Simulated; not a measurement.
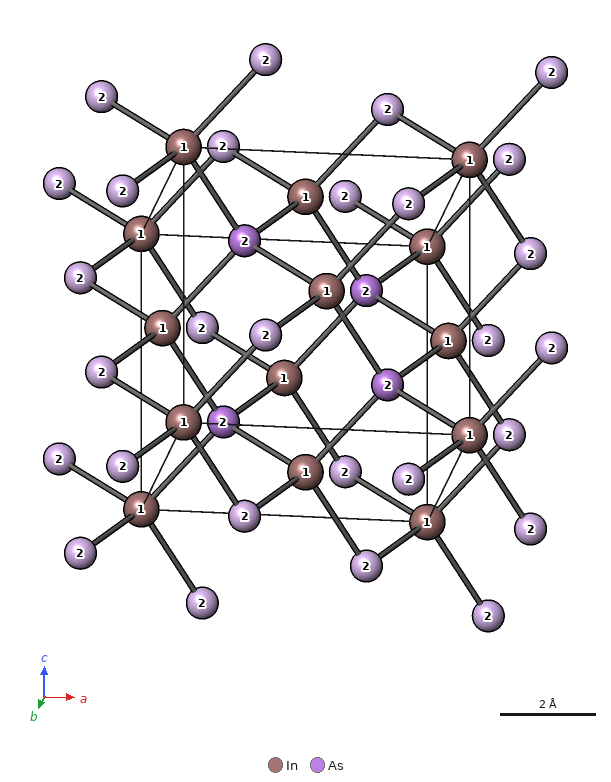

*The input geometry (ball-and-stick view of the cell 4 times as large as that of the calculation, set on its symmetry axes, seen at an oblique angle; neighbours outside the cell are drawn fainter; atoms are numbered from 1 in the order of the input). An atom can appear more than once, as a periodic image.*

Near neighbours in the periodic cell (some may lie outside the picture): In has 4 As at 2.65 Å; As has 4 In at 2.65 Å.

InAs: single-point calculation

- system: InAs (2 atoms in the cell)
- method: DFT, LDA, plane waves, PAW

The structure was built on a prototype by a generator. The geometry comes from this level: r2SCAN.

### Input file
```yaml
crystal:
  lattice:
    - [0.0, 3.0545904669, 3.0545904669]
    - [3.0545904669, 0.0, 3.0545904669]
    - [3.0545904669, 3.0545904669, 0.0]
  atoms:
    - { symbol: In, position: [0.0, 0.0, 0.0] }
    - { symbol: As, position: [0.25, 0.25, 0.25] }
kpoints:
  mp_grid: { grid: [4, 4, 4] }
hamiltonian:
  xc: lda
scf:
  occupations: { method: fermi_dirac, width: 0.02 }
output:
  optics:
    e_range: [2, 30]
    de: 0.05
    sigma: -0.1
    scissors: 0
    scheme: fermi_dirac
    drude_damping: 0.1
    bands: scf
```

Command:
```bash
dft run input.yaml --threads 4 --pin off --max-ram 3686MiB --backend cpu --events-out ev --progress --plain --runs-dir out
```

### Log
```
Error: invalid value for `output.optics.sigma`: must be finite and > 0; got -0.1 eV
```

### Outcome

```csv
quantity,value
outcome,refused by the program
space group (tolerance 0.01 Å),F-43m (216)
hardware,"4 threads of Arm Neoverse V2, 112 GiB of memory available, shared host"
```

### What went wrong

Some settings of this run were drawn to be unusual or wrong. The program refused the input: “invalid value for `output.optics.sigma`: must be finite and > 0; got -0.1 eV”

Time and hardware: the run behind this (2 atoms in its input) lasted 0.11 s of wall time on 4 threads of Arm Neoverse V2. The machine was shared, so the time is rough. The program was a development build.
